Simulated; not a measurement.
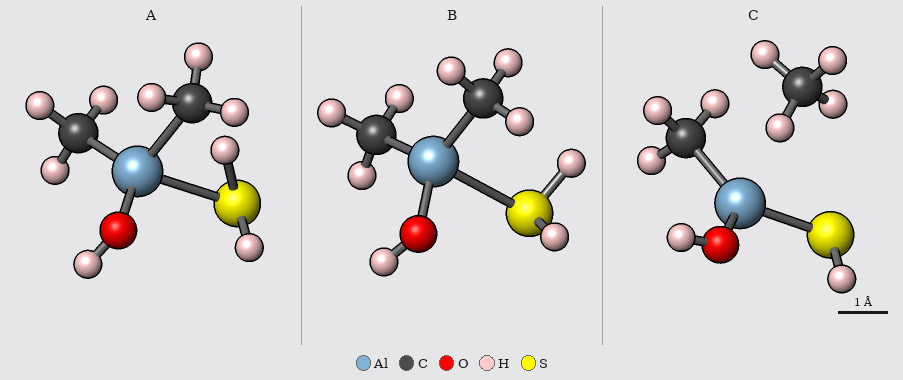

Three geometries of C$_{2}$H$_{9}$AlOS: a saddle point and the two minima that it joins, in shuffled order. The picture is a ball-and-stick view, seen at a tilt. Sticks join atoms that are closer than about 1.2 times the sum of their covalent radii (a little more with hydrogen).

Stationary points at PBE0-D4/def2-TZVP, single-point energies with PBE-QIDH, PBE0-D4, r2SCAN-D4, RPA@PBE, PBE-D4, B97M-V (def2-TZVPP where no basis is named). The energies are electronic, without zero-point or thermal terms, and both ends are the minima reached downhill from the saddle, with any fragments still in contact.

Identify the saddle point and describe the reaction.

Frame A is the saddle point. Counted by bonded pieces, B holds C₂H₇AlO + H₂S and C holds CH₄ + CH₅AlOS. From B over the saddle to C, bonds form: Al–S (2.63 → 2.43 → 2.19 Å), C–H (3.32 → 1.57 → 1.09 Å). Bonds break: Al–C (1.96 → 2.07 → 3.24 Å), H–S (1.34 → 1.58 → 3.28 Å). The saddle has one imaginary mode, 970i cm⁻¹. With PBE-QIDH the barrier is 16.6 kcal/mol from B and 38.4 kcal/mol from C, and C lies 21.9 kcal/mol below B.

```
    level  barrier from B (kcal/mol)  barrier from C (kcal/mol)  C less B (kcal/mol)
 PBE-QIDH                       16.6                       38.4                −21.9
  PBE0-D4                       14.0                       35.4                −21.3
r2SCAN-D4                       12.2                       34.2                −22.0
  RPA@PBE                       19.7                       40.3                −20.6
   PBE-D4                       11.0                       32.0                −21.0
   B97M-V                       15.6                       39.0                −23.4
```

Timing: 21 timed runs behind this (inputs of 14 atoms) needed 1.4 s to 1.9 min of wall time each (median 3.7 s), on 8 threads of Arm Neoverse V2. For example: PBE-D4/def2-TZVPP (3 runs), 1.4 to 1.5 s each; PBE0-D4/def2-TZVPP (3 runs), 2.1 to 2.2 s each; r2SCAN-D4/def2-TZVPP (3 runs), 2.7 to 3.1 s each; B97M-V/def2-TZVPP (3 runs), 6 s each; PBE0-D4/def2-TZVP vibrational analysis (3 runs), 1.9 min each. This isn't a like-for-like benchmark. The hosts were shared with other jobs. The program was a development build.
